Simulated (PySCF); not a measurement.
**Br₄H₄O₂Ti (SMILES [OH2]->[Ti](<-[OH2])([Br])([Br])([Br])[Br]): density, localisation and related maps**

```xyz
11

Ti   -0.0625    0.0042    0.0009
O     0.1948    0.2740    2.0462
H    -0.5290    0.5573    2.6209
H     1.0205    0.0919    2.5130
O    -0.2361   -0.2473   -2.0740
H    -0.2511   -1.1431   -2.4389
H     0.2010    0.3875   -2.6588
Br    2.2757   -0.6637    0.2119
Br   -2.2875    0.7380    0.6324
Br    0.5688    2.2260   -0.7466
Br   -0.7965   -2.3103   -0.0762
```

Geometry: PBE0-D3(BJ)/def2-SVP.

Computed with PySCF 2.14.0, wB97X-D/def2-SVPD, SCF density, gas phase.

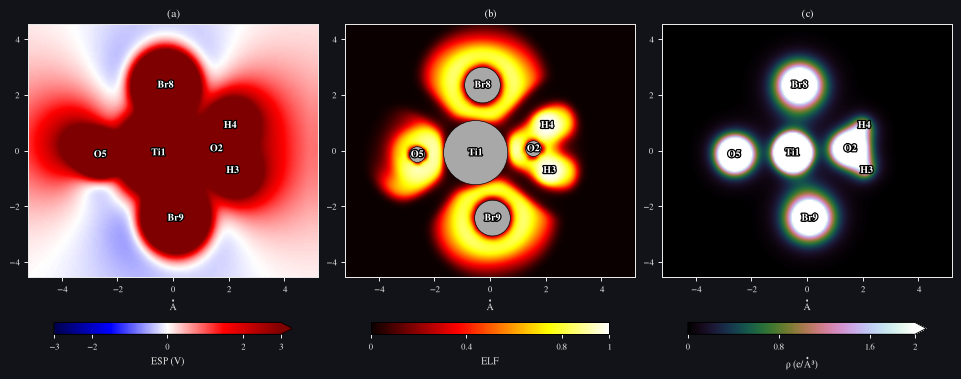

Figure 1. (a) electrostatic potential; (b) ELF; (c) total electron density on the plane of atoms O2, Ti1 and Br8. Grey discs cover the atomic cores in the ELF map.

Q: What do the fields say about this system?

A:
- Atoms in the plane: Ti, O, H and Br.
- Ti–O (2.08 Å): ρ at the midpoint is about 0.46 e/Å³; the ELF peaks at about 0.90 in the valence shell of O, 0.6 Å from its nucleus, and is about 0.15 at the midpoint.
- Ti–Br (2.43 Å): ρ at the midpoint is about 0.53 e/Å³; the ELF peaks at about 0.80 in the valence shell of Br, 1.0 Å from its nucleus, and is about 0.55 at the midpoint.
- O–H (0.97 Å): ρ at the midpoint is about 3.8 e/Å³; the ELF climbs to about 1 towards the hydrogen, as it does in any bond to H: an ordinary covalent bond to hydrogen.
- In this plane, outside the dense part of the molecule, the potential is most negative (−0.6 V) near Br9.

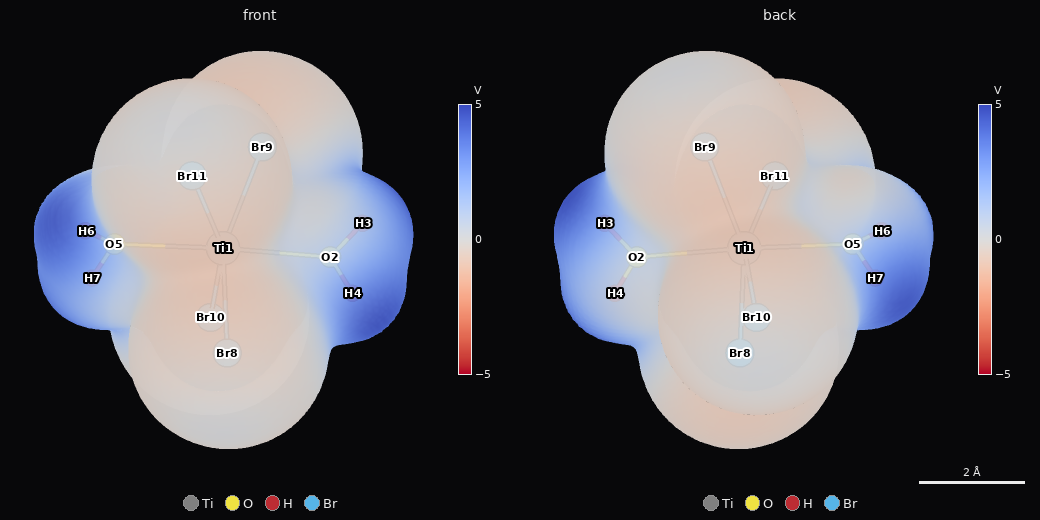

Figure 2. The molecular electrostatic potential painted on the density surface at 0.004 e/bohr³, seen from the front and from behind; the colour scale runs from red (negative) to blue (positive).

Q: Which sites attract a positive test charge, and which a negative one?

A: A positive charge is drawn to the negative regions and a negative charge to the positive ones. The most negative region (about −0.8 V) lies over Br8, Br9, Br10 and Br11, the most positive (about +4.6 V) over H3, H4, H6 and H7.

Run time: the TDDFT wB97X-D/def2-SVPD run behind this (11 atoms in its input) took 5.7 min of wall time on one thread of Arm Neoverse N1, with a peak memory of 1.6 GiB. The host was shared with other jobs, which can slow a run.
